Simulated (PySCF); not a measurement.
**C4H8N2Si2: density, localisation and related maps**

Input file:

```
{"job": {"kind": "nmr", "xc": "PBE0", "basis": "pcSseg-1"}, "charge": 0, "multiplicity": 1}
N     -2.503369    -0.273914     2.679363
C     -2.230534     0.075694     1.621277
C     -1.868502     0.500355     0.316249
C     -1.782293    -0.516435    -0.812037
C     -0.644860    -0.108678    -0.331581
N      0.696326    -0.075159    -0.251552
Si     1.572175    -1.058072    -1.417698
Si     1.359377     1.026096     0.952714
H     -2.143343     1.534283     0.103337
H     -2.384776    -1.091766    -1.465786
H      2.902615    -1.234186    -0.850169
H      1.611222    -0.332631    -2.689941
H      0.833322    -2.310248    -1.547359
H      2.799450     0.815023     0.881999
H      0.996181     2.389500     0.556616
H      0.779410     0.669082     2.243155
```

Launched as:

```sh
OMP_NUM_THREADS=1 python probes_run.py task.json out
```

Geometry: GFN2-xTB.

Computed with PBE0/pcSseg-1, SCF density, gas phase, non-relativistic (PySCF).

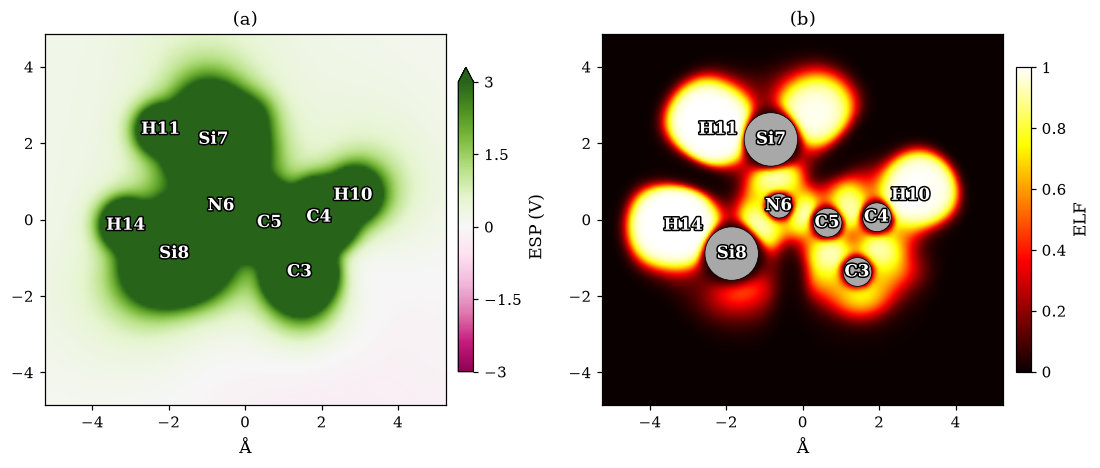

Figure 1. (a) molecular electrostatic potential; (b) electron localisation function on the plane of atoms N6, Si8 and H14. Grey discs cover the atomic cores in the ELF map.

Q: Describe what can be read from this map.

A: The plane passes through C, N, Si and H nuclei.
C–C (1.30 Å): the ELF peaks at about 0.85 between the atoms (a short, multiple covalent bond).
Si–N (1.76 Å): the ELF peaks at about 0.90 between the atoms; a shared but strongly polarised pair.
C–H (1.06 Å): the ELF climbs to about 1 towards the hydrogen, as it does in any bond to H; an ordinary covalent bond to hydrogen.
Si–H (1.46 Å): the ELF climbs to about 1 towards the hydrogen.
The potential has no marked negative region in this plane.

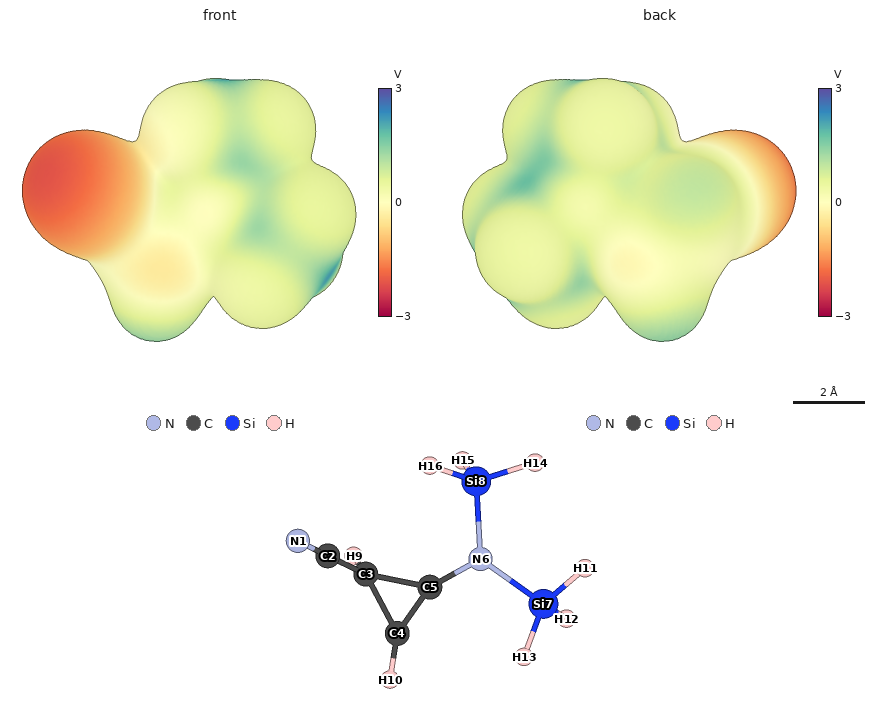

Figure 2. The electrostatic potential painted on the density surface at 0.002 e/bohr³, seen from the front and from behind; the colour scale runs from red (negative) to blue (positive). The bare structure is drawn below in the same view.

Q: Describe the electrostatic potential map.

A: The most negative region (about −2.1 V) lies over N1, the most positive (about +2.0 V) over Si7 and Si8. N1 is a likely acceptor of a hydrogen bond.

The PBE0/pcSseg-1 NMR shielding run behind this (16 atoms in its input) took 70 s of wall time on one thread of Arm Neoverse N1, with a peak memory of 0.77 GiB. The host was shared with other jobs.
